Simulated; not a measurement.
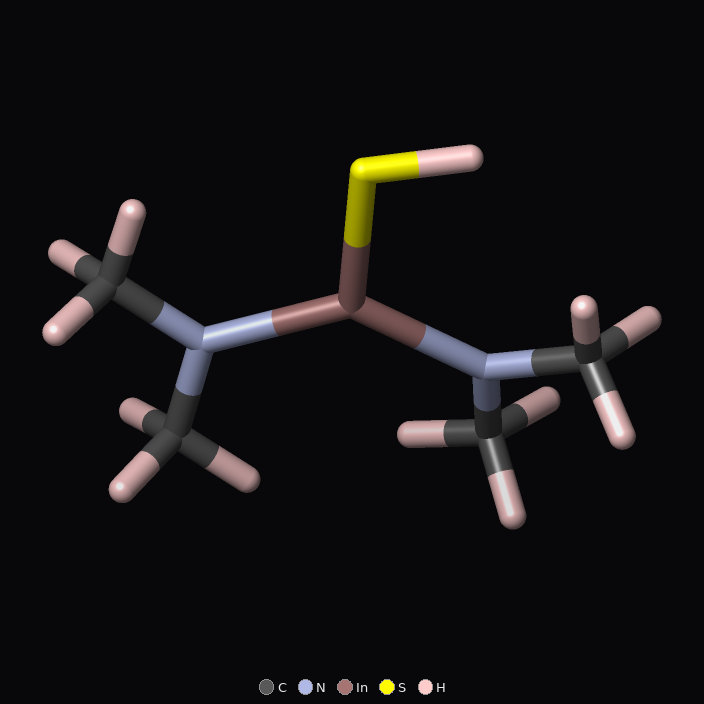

The picture shows the input geometry.

Input file:

```yaml
crystal:
  periodic: [false, false, false]
  atoms:
    - {symbol: C, position_ang: [1.112352, -1.115310, -2.711564]}
    - {symbol: N, position_ang: [0.926212, -0.862481, -1.307680]}
    - {symbol: C, position_ang: [1.852950, -1.587133, -0.481883]}
    - {symbol: In, position_ang: [-0.618292, 0.223713, -0.627289]}
    - {symbol: S, position_ang: [-2.261828, 0.855857, -2.237252]}
    - {symbol: N, position_ang: [-0.793843, 0.840828, 1.276150]}
    - {symbol: C, position_ang: [-2.017644, 1.373474, 1.808945]}
    - {symbol: C, position_ang: [0.246975, 0.737775, 2.262530]}
    - {symbol: H, position_ang: [2.121119, -0.822704, -3.042640]}
    - {symbol: H, position_ang: [0.396713, -0.551807, -3.315254]}
    - {symbol: H, position_ang: [0.989176, -2.181745, -2.959356]}
    - {symbol: H, position_ang: [1.664668, -1.414575, 0.579717]}
    - {symbol: H, position_ang: [2.895021, -1.293696, -0.685748]}
    - {symbol: H, position_ang: [1.788110, -2.674079, -0.651158]}
    - {symbol: H, position_ang: [-2.835088, 1.752936, -1.418109]}
    - {symbol: H, position_ang: [-2.417363, 0.750483, 2.625099]}
    - {symbol: H, position_ang: [-1.876339, 2.386636, 2.217519]}
    - {symbol: H, position_ang: [-2.792774, 1.433802, 1.040853]}
    - {symbol: H, position_ang: [0.450247, 1.713478, 2.731536]}
    - {symbol: H, position_ang: [1.184455, 0.394004, 1.820570]}
    - {symbol: H, position_ang: [-0.014834, 0.040544, 3.075005]}
basis:
  gaussian: {orbitals: def2-SVP}
hamiltonian: {xc: {name: revPBE}, dispersion: d3bj}
md: {timestep: 1 fs, n_steps: 20, ensemble: nvt_nose_hoover, temperature: 500, initial_velocities: maxwell_boltzmann, seed: 932}
```

Command:

```sh
dft run in.yaml --threads 4 --pin off --events-out ev --progress --plain --max-ram 66560MiB --backend cpu
```

What the program printed (its end):

```
mean field -23337.06171616 eV, -857.6211996401 hartree, gradient 3.4e-5 eV, S^2 0.000000; 1 other end points of the search recorded, 0 dependent functions left out
the calculation of the forces begins
reference -23337.06177734 eV, -857.6212018885 hartree; 44, 44 occupied and 149, 149 virtual orbitals, 2251 factors
md step    20: t =    20.00 fs  T =   262.8 K  F+E_penalty+E_count = -23338.31628794 eV  E_kin = 0.645390 eV  conserved = -23337.68174947 eV  (35 SCF iters, 3 dispersion substeps)
Total energy: -23338.31634912 eV, -857.6673065512 hartree
Atom 0 at     1.100674    -1.229482    -2.806789 Å, force     0.124590    -0.317886    -0.007811 eV/Å
Atom 1 at     1.020512    -0.804178    -1.444688 Å, force    -1.202436     1.074216     2.372881 eV/Å
Atom 2 at     1.887122    -1.520698    -0.473295 Å, force    -1.797205     0.439934    -2.428725 eV/Å
Atom 3 at    -0.658793     0.205865    -0.591768 Å, force     1.181128    -0.906640    -0.923343 eV/Å
Atom 4 at    -2.182580     0.904287    -2.295744 Å, force    -0.581510     0.321657    -0.123566 eV/Å
Atom 5 at    -0.794840     0.892906     1.306503 Å, force     1.067424    -0.051789     0.661761 eV/Å
Atom 6 at    -2.065043     1.331339     1.819685 Å, force     1.072721     1.153496     2.095604 eV/Å
Atom 7 at     0.346202     0.782381     2.272236 Å, force    -3.466539    -1.140925     0.010442 eV/Å
Atom 8 at     2.049156    -0.868437    -3.208330 Å, force     0.735130     0.406276    -0.705346 eV/Å
Atom 9 at     0.283018    -0.859767    -3.484559 Å, force     0.240726    -0.200938     0.537746 eV/Å
Atom 10 at     1.215916    -2.334148    -2.870203 Å, force    -0.465153    -0.337861    -0.244485 eV/Å
Atom 11 at     1.778084    -1.273600     0.544826 Å, force    -0.366571     1.204650     1.770627 eV/Å
Atom 12 at     2.890769    -1.389523    -0.771712 Å, force     2.160135     0.036855    -0.373732 eV/Å
Atom 13 at     1.625398    -2.555467    -0.475327 Å, force     0.005079    -1.911207    -0.227100 eV/Å
Atom 14 at    -2.877467     1.619639    -1.352456 Å, force     0.011103    -0.049789    -0.262474 eV/Å
Atom 15 at    -2.559855     0.732588     2.618428 Å, force     0.096705    -0.825551    -0.094585 eV/Å
Atom 16 at    -1.946648     2.309774     2.417178 Å, force    -0.093536    -0.322697    -0.856830 eV/Å
Atom 17 at    -2.773853     1.462567     1.028942 Å, force    -0.913342     0.319737    -0.932178 eV/Å
Atom 18 at     0.494514     1.704814     2.789543 Å, force     0.372138     1.492602     0.592575 eV/Å
Atom 19 at     1.233472     0.445309     1.808122 Å, force     1.492429    -0.410160    -0.883523 eV/Å
Atom 20 at     0.051331     0.037728     3.058635 Å, force     0.326984     0.026021     0.022062 eV/Å
Dipole moment:     0.128574    -0.082760     0.473445 e Å
```

Self-consistency was reached.

Cost: the calculation behind this (21 atoms in its input) took 3.3 min of wall time on 4 threads (processor not recorded). The program was a development build.
